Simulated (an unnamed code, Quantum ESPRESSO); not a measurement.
**Sr1-xBaxTiO3: cell size against composition**

Does the cell follow a straight line between the end members?

Calculated with Quantum ESPRESSO 7.5, PBEsol, GBRV 1.5 ultrasoft potentials, cutoff 680 eV, Fermi–Dirac smearing 0.02 eV, k-mesh 5×5×4, no spin polarisation, no spin-orbit coupling.

Each composition is one ordered cell of the cubic perovskite structure with 4 sites to fill (x is the share of Ba on the Sr sites), chosen so that its near-neighbour pairs are as close to random as the cell allows, with cell and atoms relaxed. The cell at x = 0.25: a = 5.5361 Å, b = 5.5361 Å, c = 7.8249 Å, α = 90.00°, β = 90.00°, γ = 90.00°.

```csv
atom,x,y,z
Ba,0.0000,0.0000,0.0000
Sr,0.0000,0.0000,0.5000
Sr,0.5000,0.5000,0.0000
Sr,0.5000,0.5000,0.5000
Ti,0.5000,0.0000,0.2525
Ti,0.5000,0.0000,0.7475
Ti,0.0000,0.5000,0.2525
Ti,0.0000,0.5000,0.7475
O,0.5000,0.0000,0.0000
O,0.2520,0.7480,0.2544
O,0.2520,0.2520,0.2544
O,0.5000,0.0000,0.5000
O,0.2520,0.7480,0.7456
O,0.2520,0.2520,0.7456
O,0.0000,0.5000,0.0000
O,0.7480,0.2520,0.2544
O,0.7480,0.7480,0.2544
O,0.0000,0.5000,0.5000
O,0.7480,0.2520,0.7456
O,0.7480,0.7480,0.7456
```

| x | formula | space group | volume for each atom (Å³) |
| --- | --- | --- | --- |
| 0 | SrTiO3 | Pm-3m | 11.787 |
| 0.25 | BaSr3Ti4O12 | P4/mmm | 11.991 |
| 0.5 | BaSrTi2O6 | P4/mmm | 12.188 |
| 1 | BaTiO3 | Pm-3m | 12.584 |

**Question.** Fit the trend and give the value at x = 0.75, a row left out above.

The law is y = (1 − x) y0 + x y1 − b x(1 − x). With w = x(1 − x) and δ the distance of each inner row from the straight line, b = −Σδw/Σw².

```
   x       w      δ
0.25  0.1875  0.005
 0.5  0.2500  0.003
```

Σδw = 0.001516 and Σw² = 0.09766, so b = −0.016 Å³. At x = 0.75 the law gives 12.388 Å³. The run itself gives 12.389 Å³, so the estimate misses by 0.001 Å³, a rounding's worth.

At x = 0.5 the bowing term is 0.03 % of the value there, against 6.8 % between the ends, so the straight line holds well.

One small ordered cell stands for each composition, so a random alloy may differ.

The same fit over all rows at other levels or in other programs gives b = −0.008 Å³ with PBEsol (unnamed code).

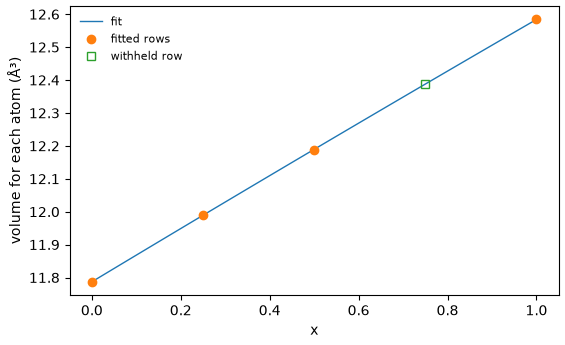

The fitted law, the rows behind it and the withheld row.

Wall times in the study that this comes from, which may hold more runs than are used here (PBEsol, 20 atoms, k-mesh 5×5×4), on shared hosts:

| program | run | formula | cutoff | hardware | wall time |
| --- | --- | --- | --- | --- | --- |
| unnamed code | cell relaxation and bands | SrTiO3 | 600 eV | 4 threads of AMD EPYC 7B13 (Zen 3) | 67 s |
| unnamed code | cell relaxation and bands | BaSr3Ti4O12 | 600 eV | 4 threads of Arm Neoverse V1 | 99 s |
| unnamed code | cell relaxation and bands | BaSrTi2O6 | 600 eV | 4 threads of AMD EPYC 7B13 (Zen 3) | 62 s |
| unnamed code | cell relaxation and bands | Ba3SrTi4O12 | 600 eV | 4 threads of Arm Neoverse V1 | 98 s |
| unnamed code | cell relaxation and bands | BaTiO3 | 600 eV | 4 threads of Arm Neoverse V2 | 61 s |

[Logs are printed without paths, hosts, clocks, repeated set-up lines and the standing remarks that a program may print on its own settings, such as how far it seeks lower states.]
